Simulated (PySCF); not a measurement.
# C₅H₉O−: runs on many settings, part 2 of 2

PySCF 2.14.0. Atoms count from 0.

### Step 5. Indirect couplings: PBE0/6-31G

What the job is given:

```
{"job": {"kind": "j", "xc": "PBE0", "basis": "6-31G", "grid": 3}, "charge": -1, "multiplicity": 1}
C      2.206593     0.419355    -0.250156
C      1.003868     0.220356    -0.843036
O      0.739532     0.229315    -2.083443
C     -0.197726    -0.056874     0.119926
C     -1.249213     1.031716    -0.072333
C     -0.788168    -1.422778    -0.217227
H      3.096459     0.611598    -0.832328
H      2.332427     0.396367     0.824589
H      0.146248    -0.052233     1.162334
H     -1.478989     1.102989    -1.133995
H     -0.863258     1.995123     0.259928
H     -2.169917     0.814731     0.479292
H     -0.075673    -2.212328     0.020934
H     -0.986775    -1.454650    -1.287440
H     -1.719823    -1.614697     0.325387
```

With the program's defaults for keys left out, this is: PBE0/6-31G indirect spin-spin coupling, non-relativistic, gas phase.

Standard output:

```text
coarse grid: 12096 points
cycle   1  E = -270.6168044669  dE =  7.066e-01  |g| = 9.202e-01  |ddm| = 3.500e+00
cycle   2  E = -270.0441934175  dE =  5.726e-01  |g| = 1.848e+00  |ddm| = 6.084e+00
cycle   3  E = -270.7880180176  dE = -7.438e-01  |g| = 3.443e-01  |ddm| = 5.282e+00
cycle   4  E = -270.8175521048  dE = -2.953e-02  |g| = 8.274e-02  |ddm| = 5.248e-01
cycle   5  E = -270.8190611354  dE = -1.509e-03  |g| = 3.021e-02  |ddm| = 1.134e-01
cycle   6  E = -270.8192935149  dE = -2.324e-04  |g| = 6.370e-03  |ddm| = 3.914e-02
cycle   7  E = -270.8193053826  dE = -1.187e-05  |g| = 1.166e-03  |ddm| = 1.444e-02
cycle   8  E = -270.8193057216  dE = -3.390e-07  |g| = 3.229e-04  |ddm| = 2.231e-03
final grid: 172944 points
cycle   9  E = -270.7665157867  dE = -1.086e-05  |g| = 1.033e-02  |ddm| = 2.283e-02
cycle  10  E = -270.7664708608  dE =  4.493e-05  |g| = 1.788e-02  |ddm| = 3.136e-02
cycle  11  E = -270.7665394581  dE = -6.860e-05  |g| = 2.749e-03  |ddm| = 2.350e-02
cycle  12  E = -270.7665412442  dE = -1.786e-06  |g| = 2.076e-04  |ddm| = 3.772e-03
cycle  13  E = -270.7665412528  dE = -8.571e-09  |g| = 9.699e-05  |ddm| = 3.674e-04
cycle  14  E = -270.7665412555  dE = -2.658e-09  |g| = 1.574e-05  |ddm| = 1.341e-04
cycle  15  E = -270.7665412555  dE = -6.628e-11  |g| = 5.510e-06  |ddm| = 3.493e-05
converged SCF energy = -270.7665412555

Indirect spin-spin couplings (Hz)
  i      j    bonds     total        FC       PSO       DSO        SD
  0 C    1 C    1     94.536    99.957    -5.682     0.261         -
  0 C    2 O    2     -3.850    -6.407     2.514     0.043         -
  0 C    3 C    2     16.333    16.509    -0.189     0.013         -
  0 C    4 C    3      1.910     1.880     0.078    -0.047         -
  0 C    5 C    3      1.829     1.799     0.078    -0.048         -
  0 C    6 H    1    151.186   148.772     1.549     0.864         -
  0 C    7 H    1    148.809   146.170     1.747     0.893         -
  0 C    8 H    3      2.093     1.968    -0.046     0.171         -
  0 C    9 H    4     -0.442    -0.336     0.166    -0.272         -
  0 C   11 H    4      0.171     0.312     0.184    -0.326         -
  0 C   13 H    4     -0.444    -0.337     0.167    -0.274         -
  0 C   14 H    4      0.163     0.305     0.186    -0.328         -
  1 C    2 O    1     26.416    17.035     9.536    -0.154         -
  1 C    3 C    1     43.544    43.863    -0.636     0.317         -
  1 C    4 C    2     -3.051    -3.032    -0.075     0.057         -
  1 C    5 C    2     -3.053    -3.037    -0.074     0.057         -
  1 C    6 H    2     -3.850    -2.381    -1.207    -0.262         -
  1 C    7 H    2      0.092     1.491    -1.158    -0.241         -
  1 C    8 H    2     -2.844    -2.769    -0.204     0.129         -
  1 C    9 H    3      2.631     2.608    -0.181     0.204         -
  1 C   10 H    3      1.197     1.045    -0.021     0.173         -
  1 C   11 H    3      5.847     6.049     0.123    -0.326         -
  1 C   12 H    3      1.179     1.026    -0.020     0.173         -
  1 C   13 H    3      2.704     2.682    -0.186     0.207         -
  1 C   14 H    3      5.822     6.025     0.123    -0.326         -
  2 O    3 C    2     -3.547    -4.143     0.597    -0.001         -
  2 O    4 C    3     -0.568    -0.646     0.080    -0.002         -
  2 O    5 C    3     -0.705    -0.791     0.089    -0.003         -
  2 O    6 H    3      1.654     0.674     0.918     0.062         -
  2 O    7 H    3      0.160    -1.200     1.041     0.319         -
  2 O    8 H    3      0.158    -0.367     0.248     0.277         -
  3 C    4 C    1     47.360    47.522    -0.387     0.225         -
  3 C    5 C    1     47.571    47.739    -0.393     0.226         -
  3 C    6 H    3      9.801    10.109     0.099    -0.408         -
  3 C    7 H    3      3.292     3.220    -0.103     0.174         -
  3 C    8 H    1    147.982   145.770     0.970     1.241         -
  3 C    9 H    2     -5.623    -5.783     0.147     0.014         -
  3 C   10 H    2     -3.873    -3.907     0.075    -0.040         -
  3 C   11 H    2     -4.263    -4.294     0.111    -0.080         -
  3 C   12 H    2     -3.881    -3.914     0.072    -0.039         -
  3 C   13 H    2     -5.624    -5.789     0.149     0.016         -
  3 C   14 H    2     -4.250    -4.279     0.111    -0.081         -
  4 C    5 C    2     -1.325    -1.209    -0.123     0.007         -
  4 C    6 H    4     -0.500    -0.337     0.136    -0.299         -
  4 C    7 H    4     -0.466    -0.417     0.080    -0.129         -
  4 C    8 H    2     -3.358    -3.320     0.062    -0.100         -
  4 C    9 H    1    144.076   142.323     0.899     0.854         -
  4 C   10 H    1    136.856   134.862     1.176     0.818         -
  4 C   11 H    1    130.664   128.457     1.383     0.824         -
  4 C   12 H    3     10.025    10.274     0.189    -0.438         -
  4 C   13 H    3      2.098     2.083     0.006     0.009         -
  4 C   14 H    3      3.231     3.165     0.022     0.044         -
  5 C    6 H    4     -0.423    -0.261     0.136    -0.299         -
  5 C    7 H    4     -0.407    -0.354     0.082    -0.135         -
  5 C    8 H    2     -3.388    -3.347     0.061    -0.102         -
  5 C    9 H    3      2.157     2.139     0.005     0.013         -
  5 C   10 H    3     10.029    10.278     0.189    -0.438         -
  5 C   11 H    3      3.162     3.098     0.023     0.041         -
  5 C   12 H    1    136.788   134.791     1.178     0.819         -
  5 C   13 H    1    144.315   142.568     0.891     0.856         -
  5 C   14 H    1    130.587   128.377     1.386     0.825         -
  6 H    7 H    2     -3.406    -2.184     1.777    -2.999         -
  6 H    8 H    4     -0.231     0.744     0.496    -1.472         -
  6 H    9 H    5     -0.600     0.089     0.391    -1.079         -
  6 H   10 H    5     -0.364     0.125     0.247    -0.735         -
  6 H   11 H    5     -0.334     0.483     0.549    -1.367         -
  6 H   12 H    5     -0.360     0.124     0.245    -0.729         -
  6 H   13 H    5     -0.602     0.087     0.389    -1.078         -
  6 H   14 H    5     -0.314     0.504     0.549    -1.367         -
  7 H    8 H    4      1.105    -0.114    -1.031     2.251         -
  7 H    9 H    5     -0.671     0.041     0.451    -1.163         -
  7 H   11 H    5     -0.440     0.039     0.373    -0.851         -
  7 H   13 H    5     -0.680     0.039     0.455    -1.174         -
  7 H   14 H    5     -0.435     0.051     0.378    -0.865         -
  8 H    9 H    3     11.222    12.811     1.008    -2.597         -
  8 H   10 H    3      4.383     4.441    -0.051    -0.008         -
  8 H   11 H    3      1.964     2.298     0.143    -0.476         -
  8 H   12 H    3      4.483     4.536    -0.056     0.003         -
  8 H   13 H    3     11.190    12.776     1.007    -2.593         -
  8 H   14 H    3      1.858     2.206     0.153    -0.502         -
  9 H   10 H    2    -19.485   -18.257     0.874    -2.101         -
  9 H   11 H    2    -17.020   -15.773     0.940    -2.188         -
  9 H   12 H    4     -1.314    -0.380     0.649    -1.582         -
  9 H   13 H    4      0.383    -0.330    -0.614     1.327         -
  9 H   14 H    4     -0.605    -0.289     0.143    -0.459         -
 10 H   11 H    2    -16.623   -15.348     1.004    -2.279         -
 10 H   12 H    4      1.375     2.343     0.787    -1.755         -
 10 H   13 H    4     -1.327    -0.396     0.646    -1.577         -
 10 H   14 H    4     -0.898    -0.031     0.584    -1.451         -
 11 H   12 H    4     -0.905    -0.043     0.581    -1.443         -
 11 H   13 H    4     -0.632    -0.297     0.158    -0.494         -
 11 H   14 H    4      0.388    -0.370    -0.677     1.435         -
 12 H   13 H    2    -19.587   -18.371     0.867    -2.083         -
 12 H   14 H    2    -16.533   -15.255     1.006    -2.283         -
 13 H   14 H    2    -17.026   -15.784     0.937    -2.179         -
```

It took 7.7 s on 1 thread of Intel Xeon Platinum 8488C, shared host; peak memory 0.53 GiB.

The basis is not made for couplings: without tight functions at the nuclei these values are rough.

In short: J(C0,H6) 151.2 Hz, J(C0,H7) 148.8 Hz, J(C3,H8) 148.0 Hz (means over like pairs).

### Step 6. Nuclear shieldings: OLYP/pcSseg-1 in chloroform

The job, as its differences from that of step 5:

```diff
@@ -1,2 +1,2 @@
-{"job": {"kind": "j", "xc": "PBE0", "basis": "6-31G", "grid": 3}, "charge": -1, "multiplicity": 1}
+{"job": {"kind": "nmr", "xc": "OLYP", "basis": "pcSseg-1", "solvent": "chloroform", "pop": false}, "charge": -1, "multiplicity": 1}
 C      2.206593     0.419355    -0.250156
```

Level: GIAO OLYP/pcSseg-1 NMR shielding, non-relativistic, IEF-PCM chloroform.

Standard output:

```text
coarse grid: 12096 points
cycle   1  E = -270.8026420984  dE =  4.318e-01  |g| = 1.046e+00  |ddm| = 3.354e+00
cycle   2  E = -268.4815385734  dE =  2.321e+00  |g| = 2.698e+00  |ddm| = 1.539e+01
cycle   3  E = -270.8980762783  dE = -2.417e+00  |g| = 8.130e-01  |ddm| = 1.530e+01
cycle   4  E = -271.0513098662  dE = -1.532e-01  |g| = 1.905e-01  |ddm| = 7.618e-01
cycle   5  E = -271.0534363038  dE = -2.126e-03  |g| = 1.623e-01  |ddm| = 3.708e-01
cycle   6  E = -271.0602639854  dE = -6.828e-03  |g| = 3.451e-02  |ddm| = 1.836e-01
cycle   7  E = -271.0605188130  dE = -2.548e-04  |g| = 1.003e-02  |ddm| = 3.962e-02
cycle   8  E = -271.0605401855  dE = -2.137e-05  |g| = 3.086e-03  |ddm| = 1.109e-02
cycle   9  E = -271.0605423769  dE = -2.191e-06  |g| = 5.145e-04  |ddm| = 3.201e-03
final grid: 115600 points
cycle  10  E = -271.1047042349  dE = -2.819e-05  |g| = 2.187e-02  |ddm| = 4.875e-02
cycle  11  E = -271.1042077418  dE =  4.965e-04  |g| = 5.431e-02  |ddm| = 7.315e-02
cycle  12  E = -271.1047925992  dE = -5.849e-04  |g| = 5.678e-03  |ddm| = 5.790e-02
cycle  13  E = -271.1048008455  dE = -8.246e-06  |g| = 7.634e-04  |ddm| = 6.557e-03
cycle  14  E = -271.1048009285  dE = -8.297e-08  |g| = 4.083e-04  |ddm| = 9.788e-04
cycle  15  E = -271.1048009738  dE = -4.527e-08  |g| = 5.059e-05  |ddm| = 4.755e-04
cycle  16  E = -271.1048009744  dE = -5.798e-10  |g| = 2.205e-05  |ddm| = 7.152e-05
converged SCF energy = -271.1048009744

GIAO shielding tensors (ppm)
atom      isotropic    diamagn.    paramagn.     s11        s22        s33       span
  0 C      136.353     255.057    -118.704     75.927    136.331    196.803    120.876
  1 C       10.970     245.504    -234.534    -82.681     14.891    100.700    183.381
  2 O       75.476     406.351    -330.875   -109.576    -26.676    362.681    472.257
  3 C      140.708     245.635    -104.926    128.022    137.942    156.161     28.139
  4 C      158.772     247.033     -88.261    138.147    153.884    184.286     46.139
  5 C      158.754     247.044     -88.290    138.363    153.642    184.257     45.894
  6 H       29.774      31.743      -1.969     26.165     27.524     35.635      9.470
  7 H       29.152      34.384      -5.232     26.458     27.348     33.651      7.193
  8 H       29.722      34.314      -4.593     27.497     28.141     33.527      6.030
  9 H       30.176      31.338      -1.163     26.808     30.145     33.574      6.767
 10 H       30.864      30.891      -0.027     26.989     28.777     36.826      9.837
 11 H       31.284      30.988       0.296     27.562     29.589     36.701      9.139
 12 H       30.871      30.861       0.009     27.005     28.756     36.851      9.846
 13 H       30.123      31.351      -1.228     26.730     30.163     33.477      6.747
 14 H       31.301      30.973       0.327     27.591     29.614     36.696      9.105
```

It took 13 s on 1 thread of Intel Xeon Platinum 8488C, shared host; peak memory 0.73 GiB.

This run: δ C1 173.0, C0 47.6, C3 43.2, C4 25.2, H7 2.57, H8 2.01 ppm (means over like atoms).

### Step 7. Side by side: NMR shifts

Isotropic shieldings (ppm) of some atoms, chosen among heavy atoms and hydrogens apart, means over like atoms, with basis size and wall time:

```
                         run    C1     C0     C3     C4     H7     H8     O2  functions  time
               PBE0/pcSseg-1   6.9  136.3  145.1  161.8  29.33  29.92   58.5        147  16 s
PBE0/def2-SVPD in chloroform  19.0  145.7  152.4  173.0  29.08  29.65  126.2        195  25 s
 OLYP/pcSseg-1 in chloroform  11.0  136.4  140.7  158.8  29.15  29.72   75.5        147  13 s
```

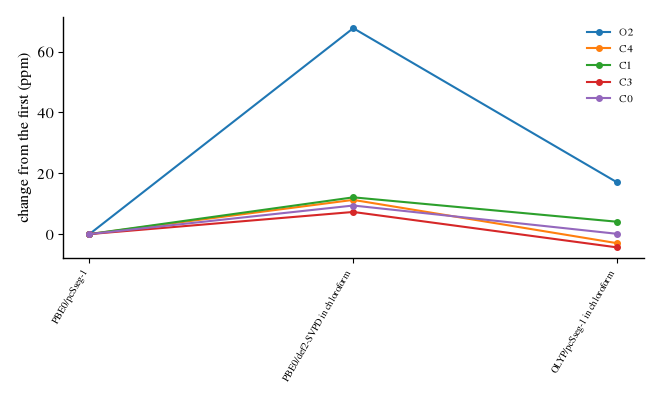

How five of the tabulated atoms move from run to run.

### Step 8. Outcome

The summary covers parts 1 to 2.

| quantity | value |
| --- | --- |
| 13C shifts against TMS (PBE0/pcSseg-1, means over atoms taken as alike) | 180.0, 50.7, 41.8, 25.2 ppm |
| 1H shifts against TMS (PBE0/pcSseg-1, means over atoms taken as alike) | 2.38, 1.96, 1.80, 0.87 ppm |
| 17O shifts against H2O (PBE0/pcSseg-1) | 277.6 ppm |
| largest coupling of the table (PBE0/6-31G) | 1J(C,H) C0–H6, 151.2 Hz |
| range of the shielding of O2 | 58.5 to 126.2 ppm |

**Reading.** Single values in the summary come from the first sound run of each kind (PBE0/pcSseg-1; PBE0/6-31G), which need not be the best level. At PBE0/pcSseg-1: The largest span, 515 ppm, is at O2, where the paramagnetic term is -346 ppm. Of the pairs tabulated at PBE0/6-31G, C0–H6 couples most strongly (151.2 Hz; Fermi contact 148.8 Hz). Couplings across rotatable bonds belong to this one conformer; where others are populated, the observed values are averages. In ppm, O2 moves most: its shielding spreads over 67.7 ppm, from 58.5 (PBE0/pcSseg-1) to 126.2 (PBE0/def2-SVPD in chloroform). Couplings from bases without tight functions are rough. At PBE0/pcSseg-1 the HOMO lies above zero (+0.34 eV), as often for anions in the gas phase: self-interaction error lifts it, or the electron is held by the finite basis alone; counter-ions and solvent are missing.
